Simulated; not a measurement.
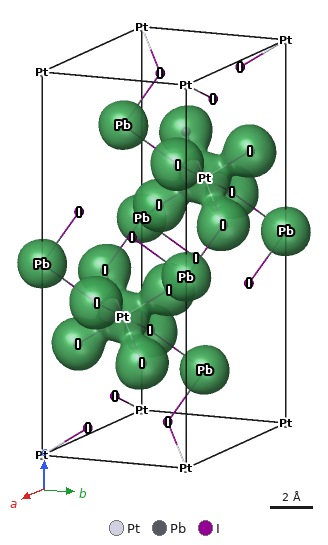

The picture shows: PtPbI6. Isosurface of the valence charge density (pseudo) at 0.3 e/Å³ (green), seen at an oblique angle. Sticks mark near contacts.

Space group R-3; a cell that goes back to a database of computed crystals (as listed there, or changed since), not necessarily the ambient phase; started from the KCrF6-148 prototype, which need not be the ambient phase.

Method: DFT, r2SCAN+rVV10, plane waves, PAW.

Core electrons are frozen (PAW), and the valence fields are smoothed inside the atomic spheres.

```
Pt Pb I
1.0
    -3.55248    6.15307    0.00000
     7.10495    0.00000    0.00000
     0.00000    0.00000  -20.27874
Pt Pb I
3 3 18
Direct
  0.33333 0.66667 0.66667
  0.66667 0.33333 0.33333
  0.00000 0.00000 0.00000
  0.66667 0.33333 0.83333
  0.00000 0.00000 0.50000
  0.33333 0.66667 0.16667
  0.04017 0.71164 0.92390
  0.37351 0.37831 0.59057
  0.70684 0.04497 0.25723
  0.28836 0.32853 0.92390
  0.62169 0.99520 0.59057
  0.95503 0.66187 0.25723
  0.66187 0.70684 0.74277
  0.99520 0.37351 0.40943
  0.32853 0.04017 0.07610
  0.04497 0.33813 0.74277
  0.37831 0.00480 0.40943
  0.71164 0.67147 0.07610
  0.29316 0.95503 0.74277
  0.62649 0.62169 0.40943
  0.95983 0.28836 0.07610
  0.67147 0.95983 0.92390
  0.00480 0.62649 0.59057
  0.33813 0.29316 0.25723
```

### How is the density connected at this value?

At this value the density breaks into separate islands; it holds about 85 % of the electrons treated as valence (semicore included). It bridges the sampled Pt–I (2.69 Å) contacts, where the density stays above the isovalue. It is pinched off along the sampled Pb–I (3.24 Å) contacts. On the grid the lowest density along these lines, outside the cores, is 0.48 e/Å³ (Pt–I, 2.69 Å) and 0.19 e/Å³ (Pb–I, 3.24 Å).

Cost: the r2SCAN+rVV10 relaxation behind this (8 atoms in its input) needed 95 s (wall time) on 4 threads of Arm Neoverse V1, with a peak memory of 2.7 GiB. Launch command: `dft run input.yaml --threads 4 --pin off --max-ram 4608MiB --backend cpu --events-out ev --progress --plain --runs-dir out`. The host was shared, so the time is rough. The program was a development build.
